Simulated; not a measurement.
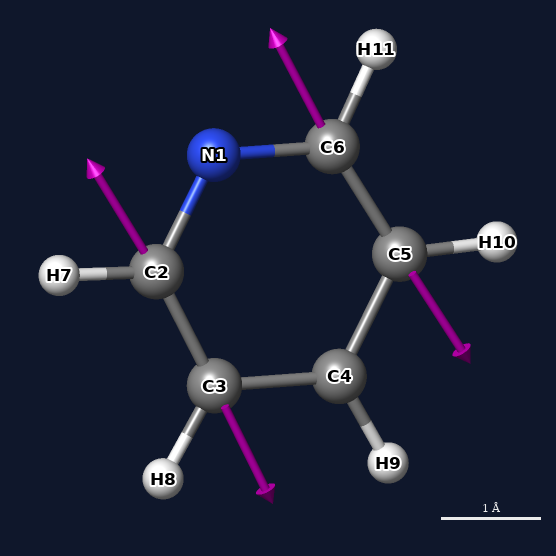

Arrows show the forces on the atoms, 0.2 Å of arrow for 1 eV/Å; forces under a tenth of the largest aren't drawn. State: neutral, triplet. Level of theory: UHF/def2-SVP.

List the force components in the frame of the picture (x right, y up, z towards the viewer), in eV/Å.

```json
{"atom": "N1", "Fx": "−0.12", "Fy": "0.20", "Fz": "0.09"}
{"atom": "C2", "Fx": "−2.91", "Fy": "4.76", "Fz": "2.24"}
{"atom": "C3", "Fx": "2.45", "Fy": "−4.95", "Fz": "−2.06"}
{"atom": "C4", "Fx": "0.23", "Fy": "−0.40", "Fz": "−0.19"}
{"atom": "C5", "Fx": "2.97", "Fy": "−4.59", "Fz": "−2.20"}
{"atom": "C6", "Fx": "−2.60", "Fy": "4.98", "Fz": "2.11"}
{"atom": "H7", "Fx": "0.03", "Fy": "0.04", "Fz": "0.00"}
{"atom": "H8", "Fx": "0.04", "Fy": "0.01", "Fz": "−0.02"}
{"atom": "H9", "Fx": "−0.01", "Fy": "0.02", "Fz": "0.01"}
{"atom": "H10", "Fx": "−0.03", "Fy": "−0.04", "Fz": "0.01"}
{"atom": "H11", "Fx": "−0.04", "Fy": "−0.02", "Fz": "0.02"}
```

The spin state was imposed, and no run here compares it with a lower spin, which may lie lower.
